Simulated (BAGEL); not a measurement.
# C2H7P (dimethylphosphine) at B3LYP/6-311+G(d,p) (density fitting with cc-pvqz-jkfit)

Aim: the energy change on altering one bond length of C2H7P (dimethylphosphine) at B3LYP/6-311+G** (density fitting with cc-pvqz-jkfit), from 2 runs. 

The calculation is run with BAGEL 1.2.2.

8 further runs of the same task are left out: 8 set aside as unsound or not needed.

### 1 Starting point

C2H7P has 10 atoms, charge 0, and is taken as a singlet. SMILES: `CPC`. The shape is that of a PBE0-D4/def2-TZVP optimisation.

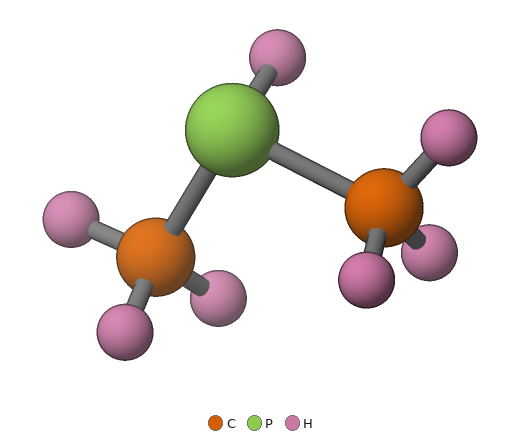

Viewed from a chosen angle; carbon orange, phosphorus green, hydrogen pink.

### 2 A single-point energy at B3LYP/6-311+G(d,p) (density fitting with cc-pvqz-jkfit)

input.json

```json
{ "bagel": [

{
  "title": "molecule",
  "basis": "6-311+gss.json",
  "df_basis": "cc-pvqz-jkfit",
  "angstrom": true,
  "geometry": [
    { "atom": "C", "xyz": [   -0.939890,    0.562750,   -0.912230 ] },
    { "atom": "P", "xyz": [    0.641740,    0.851990,   -0.010090 ] },
    { "atom": "C", "xyz": [    0.649850,   -0.610720,    1.112180 ] },
    { "atom": "H", "xyz": [   -1.045210,   -0.461770,   -1.274720 ] },
    { "atom": "H", "xyz": [   -1.003490,    1.248870,   -1.759000 ] },
    { "atom": "H", "xyz": [   -1.773550,    0.787080,   -0.243020 ] },
    { "atom": "H", "xyz": [    1.509100,    0.316840,   -1.001430 ] },
    { "atom": "H", "xyz": [   -0.090800,   -0.454900,    1.899770 ] },
    { "atom": "H", "xyz": [    1.627440,   -0.693200,    1.591080 ] },
    { "atom": "H", "xyz": [    0.424820,   -1.546950,    0.597430 ] }
  ]
},
{ "title": "ks", "xc_func": "b3lyp" },
{ "title": "print", "file": "orbitals.molden", "orbitals": true }

]}
```

The basis set 6-311+G** is read from a file made from the Basis Set Exchange's data (not shown).

Run with:

```sh
$ BAGEL_NUM_THREADS=1 BAGEL input.json > input.out
```

Log:

```text
* using 1 threads per process

  ===============================================================
  ===============================================================

  *** Geometry ***

  { "atom" : "C", "xyz" : [     -1.776135,      1.063443,     -1.723865 ] },
  { "atom" : "P", "xyz" : [      1.212713,      1.610028,     -0.019067 ] },
  { "atom" : "C", "xyz" : [      1.228039,     -1.154094,      2.101716 ] },
  { "atom" : "H", "xyz" : [     -1.975161,     -0.872619,     -2.408872 ] },
  { "atom" : "H", "xyz" : [     -1.896321,      2.360022,     -3.324028 ] },
  { "atom" : "H", "xyz" : [     -3.351524,      1.487366,     -0.459241 ] },
  { "atom" : "H", "xyz" : [      2.851786,      0.598741,     -1.892428 ] },
  { "atom" : "H", "xyz" : [     -0.171587,     -0.859636,      3.590045 ] },
  { "atom" : "H", "xyz" : [      3.075416,     -1.309958,      3.006705 ] },
  { "atom" : "H", "xyz" : [      0.802793,     -2.923312,      1.128979 ] },

  Number of auxiliary basis functions:      717

  Since a DF basis is specified, we compute 2- and 3-index integrals:
    o Being stored without compression. Storage requirement is 0.077 GB

  Number of basis functions:      116
  Number of electrons      :       34

    * METHOD: MOLECULE                             0.67

  *** Kohn-Sham DFT ***

    * Removing 17869 points whose weight is below 1.00e-10
    * Grid points: 131191

  === Nuclear Repulsion ===
   113.5542732287

       - DIIS with orbital gradients will be used.

  === KS iteration (b3lyp / 6-311+gss.json) ===
      0       -306.97588841          0.26666214           0.61
      1       -291.43852215          0.17278031           0.57
      2       -324.65193619          0.23212355           0.57
      3       -382.67273463          0.20880954           0.59
      4       -402.88729648          0.18646050           0.59
      5       -384.37664368          0.22193573           0.60
      6       -385.55967497          0.22362688           0.59
      7       -332.79343378          0.22254235           0.58
      8       -417.90013667          0.08764326           0.58
      9       -421.59041492          0.02387261           0.58
     10       -421.60045191          0.02423657           0.57
     11       -421.83027310          0.00191702           0.60
     12       -421.83165060          0.00060939           0.58
     13       -421.83181265          0.00019092           0.59
     14       -421.83182491          0.00007474           0.57
     15       -421.83182719          0.00000781           0.58
     16       -421.83182722          0.00000386           0.57
     17       -421.83182722          0.00000075           0.57
     18       -421.83182722          0.00000024           0.57
     19       -421.83182722          0.00000004           0.57
     20       -421.83182722          0.00000003           0.56
     21       -421.83182722          0.00000001           0.57
    * SCF iteration converged.

    * Permanent dipole moment:
           (    0.231042,     0.456597,     0.083261) a.u.

    * METHOD: KS                                  13.63

    * METHOD: PRINT                                0.03

  ===============================================================
```

Wall time 15 s (1 thread of Arm Neoverse V1, shared host); peak memory 0.7 GiB.

### 3 The distorted shape at the same level

input.json

```json
{ "bagel" : [

{
  "title" : "molecule",
  "basis" : "6-311+gss.json",
  "df_basis" : "cc-pvqz-jkfit",
  "angstrom" : true,
  "geometry" : [
    { "atom" : "C", "xyz" : [    0.060505,    0.293553,   -1.715284 ] },
    { "atom" : "P", "xyz" : [    1.642135,    0.582793,   -0.813144 ] },
    { "atom" : "C", "xyz" : [    1.650245,   -0.879917,    0.309126 ] },
    { "atom" : "H", "xyz" : [   -0.044815,   -0.730967,   -2.077774 ] },
    { "atom" : "H", "xyz" : [   -0.003095,    0.979673,   -2.562054 ] },
    { "atom" : "H", "xyz" : [   -1.773550,    0.787080,   -0.243020 ] },
    { "atom" : "H", "xyz" : [    2.509495,    0.047643,   -1.804484 ] },
    { "atom" : "H", "xyz" : [    0.909595,   -0.724097,    1.096716 ] },
    { "atom" : "H", "xyz" : [    2.627835,   -0.962397,    0.788026 ] },
    { "atom" : "H", "xyz" : [    1.425215,   -1.816147,   -0.205624 ] }
  ]
},
{
  "title" : "ks",
  "xc_func" : "b3lyp",
  "charge" : 0
},
{
  "title" : "print",
  "file" : "orbitals.molden",
  "orbitals" : true
}

]}
```

The basis set 6-311+G** is read from a file made from the Basis Set Exchange's data (not shown).

Run with:

```sh
$ BAGEL_NUM_THREADS=1 BAGEL input.json > input.out
```

Log:

```text
* using 1 threads per process

  ===============================================================
  ===============================================================

  *** Geometry ***

  { "atom" : "C", "xyz" : [      0.114338,      0.554735,     -3.241417 ] },
  { "atom" : "P", "xyz" : [      3.103185,      1.101319,     -1.536619 ] },
  { "atom" : "C", "xyz" : [      3.118511,     -1.662802,      0.584163 ] },
  { "atom" : "H", "xyz" : [     -0.084688,     -1.381327,     -3.926424 ] },
  { "atom" : "H", "xyz" : [     -0.005849,      1.851314,     -4.841580 ] },
  { "atom" : "H", "xyz" : [     -3.351524,      1.487366,     -0.459241 ] },
  { "atom" : "H", "xyz" : [      4.742258,      0.090032,     -3.409981 ] },
  { "atom" : "H", "xyz" : [      1.718885,     -1.368345,      2.072493 ] },
  { "atom" : "H", "xyz" : [      4.965888,     -1.818667,      1.489153 ] },
  { "atom" : "H", "xyz" : [      2.693266,     -3.432020,     -0.388573 ] },

  Number of auxiliary basis functions:      717

  Since a DF basis is specified, we compute 2- and 3-index integrals:
    o Being stored without compression. Storage requirement is 0.077 GB

  Number of basis functions:      116
  Number of electrons      :       34

    * METHOD: MOLECULE                             0.64

  *** Kohn-Sham DFT ***

    * Removing 16723 points whose weight is below 1.00e-10
    * Grid points: 132337

  === Nuclear Repulsion ===
   110.4430043793

       - DIIS with orbital gradients will be used.

  === KS iteration (b3lyp / 6-311+gss.json) ===
      0       -306.85711142          0.26467465           0.62
      1       -292.03099922          0.16588188           0.59
      2       -325.34408971          0.23209928           0.59
      3       -379.98842765          0.20597697           0.58
      4       -399.95712492          0.17523868           0.59
      5       -392.71897521          0.21767850           0.62
      6       -392.00384843          0.21860358           0.60
      7       -293.08660729          0.17659803           0.59
      8       -401.13837482          0.15566174           0.59
      9       -407.31440400          0.14080052           0.58
[... 16 lines of this table left out ...]
     26       -421.65905482          0.00000011           0.60
     27       -421.65905482          0.00000003           0.63
     28       -421.65905482          0.00000002           0.60
     29       -421.65905482          0.00000001           0.61
    * SCF iteration converged.

    * Permanent dipole moment:
           (   -0.423884,     0.585182,     0.342032) a.u.

    * METHOD: KS                                  18.78

    * METHOD: PRINT                                0.04

  ===============================================================
```

Wall time 20 s (1 thread of Arm Neoverse V1, shared host); peak memory 0.7 GiB.

### 4 Summary of results

Level: B3LYP/6-311+G** (density fitting with cc-pvqz-jkfit).

| quantity | value |
| --- | --- |
| first shape: total energy | -421.83183 Eh |
| first shape: dipole moment | 1.32 D |
| first shape: HOMO energy | -6.50 eV |
| first shape: LUMO energy | -0.20 eV |
| first shape: HOMO–LUMO gap | 6.30 eV |
| distorted shape: total energy | -421.65905 Eh |
| distorted shape: dipole moment | 2.03 D |
| distorted shape: HOMO energy | -6.76 eV |
| distorted shape: LUMO energy | -3.60 eV |
| distorted shape: HOMO–LUMO gap | 3.16 eV |
| energy change with the C1–H6 bond stretched from 1.092 to 2.403 Å | 4.701 eV |

**Reading.** One bond (distorted shape) is far stretched, which a spin-restricted single reference describes badly; a broken-symmetry solution may lie lower. With the C1–H6 bond stretched from 1.092 to 2.403 Å the energy rises by 4.70 eV (108 kcal/mol). The first shape isn't relaxed at this level, so the change isn't measured from a minimum. A restricted reference can't describe the breaking bond well at this length.
